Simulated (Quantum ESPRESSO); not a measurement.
# Dipole at the next field: honeycomb ZnO, 1 layer

Method. Quantum ESPRESSO 7.5, PBE, GBRV ultrasoft; sawtooth field along the normal with dipole correction, ions clamped, threshold 1e-9 Ry; cell area 9.304 Å².

```
field (V/Å)  dipole (e Å a cell)
          0              0.00000
        0.1              0.01141
        0.2              0.02286
```

To predict: What is the dipole at 0.4 V/Å, and what electrostatic thickness 4πα/A follows from the rows?

**Worked estimate.** The slope is (0.02286 − (0.00000))/0.2 = 0.1143 e Å²/V, so 4πα/A = 180.95 × 0.1143/9.304 = 2.22 Å. Linear response gives p = 0.00000 + 0.1143 × (0.4) = 0.04572 e Å; a parabola through the three rows gives 0.04588.

What the calculation gave: p = 0.04576 e Å. The line misses by 0.1 % of the induced dipole and the parabola by 0.3 %. The response is linear over this range.

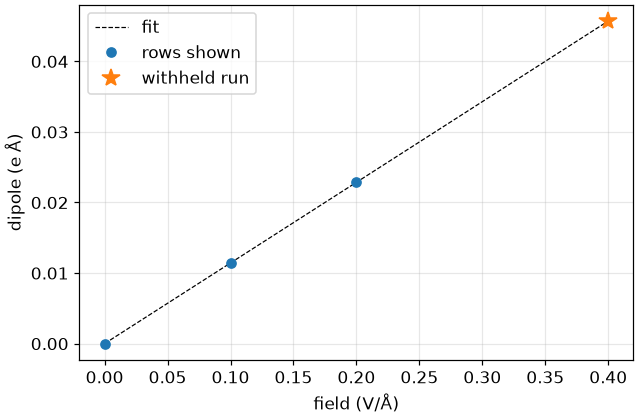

The rows shown, the fit and the withheld run.

**Limits.** Electrons alone respond; local and semilocal functionals tend to overscreen.

Wall times in the study that this comes from, which may hold more runs than are used here (Quantum ESPRESSO's pw.x, SCF, PBE, ZnO, 2 atoms, k-mesh 12×12×1, cutoff 40 Ry): 4 runs, 15 to 18 s each, on 4 MPI ranks of Intel Xeon Platinum 8375C at 2.90GHz (Ice Lake), shared host.

[Logs are printed without paths, hosts, clocks, repeated set-up lines and the standing remarks that a program may print on its own settings, such as how far it seeks lower states.]
